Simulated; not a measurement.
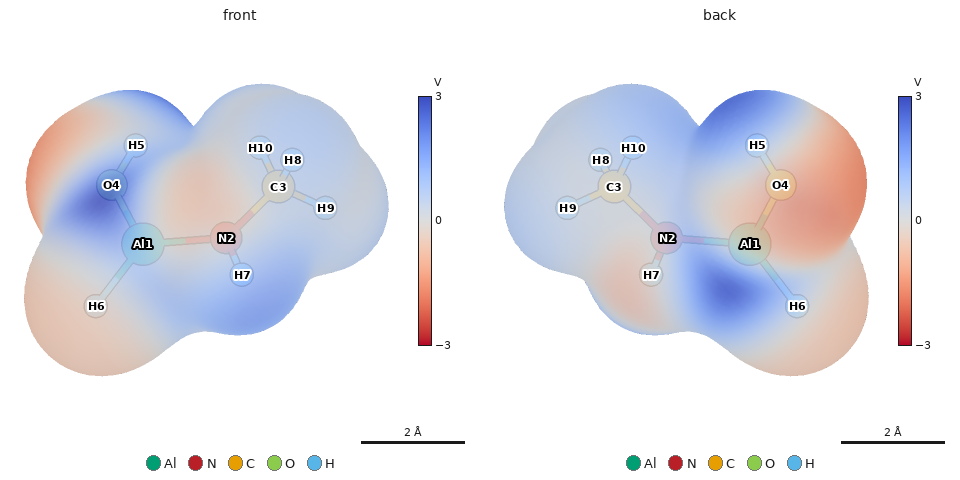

Figure 1: CH$_{6}$AlNO. The electrostatic potential painted on the density surface at 0.002 e/bohr³, seen from the front and from behind; the colour scale runs from red (negative) to blue (positive).

The reactant side of a reaction path; geometry: PBE0-D4/def2-TZVP.

Method: RKS PBE0-D4/def2-TZVPP.

Input

```
crystal:
  periodic: [false, false, false]
  atoms:
    - {symbol: Al, position_ang: [-0.481512, -0.031587, 1.421810]}
    - {symbol: N, position_ang: [0.436108, -0.686548, 0.059804]}
    - {symbol: C, position_ang: [0.579260, -0.186132, -1.289075]}
    - {symbol: O, position_ang: [-1.386040, 1.396835, 1.289135]}
    - {symbol: H, position_ang: [-1.467248, 1.935971, 0.505923]}
    - {symbol: H, position_ang: [-0.469734, -0.782792, 2.803981]}
    - {symbol: H, position_ang: [0.955892, -1.540367, 0.201191]}
    - {symbol: H, position_ang: [1.619711, 0.052652, -1.540784]}
    - {symbol: H, position_ang: [0.209477, -0.893452, -2.041281]}
    - {symbol: H, position_ang: [0.004086, 0.735418, -1.410704]}
basis:
  gaussian: {orbitals: def2-TZVPP}
hamiltonian: {xc: pbe0, dispersion: d4}
output: {orbitals: {seedname: orbitals}}
```

Launched as:

```sh
dft run in.yaml --threads 4 --pin off --events-out ev --progress --plain --max-ram 9574MiB
```

Question: Where is the surface potential most negative and most positive?

Answer: The most negative region (about −1.6 V) lies over O4, the most positive (about +2.5 V) over Al1. O4 is a likely acceptor of a hydrogen bond.

The PBE0-D4/def2-TZVPP run behind this (10 atoms in its input) took 1.9 s of wall time on 4 threads of Arm Neoverse V1. The host was shared with other jobs. The program was a development build.
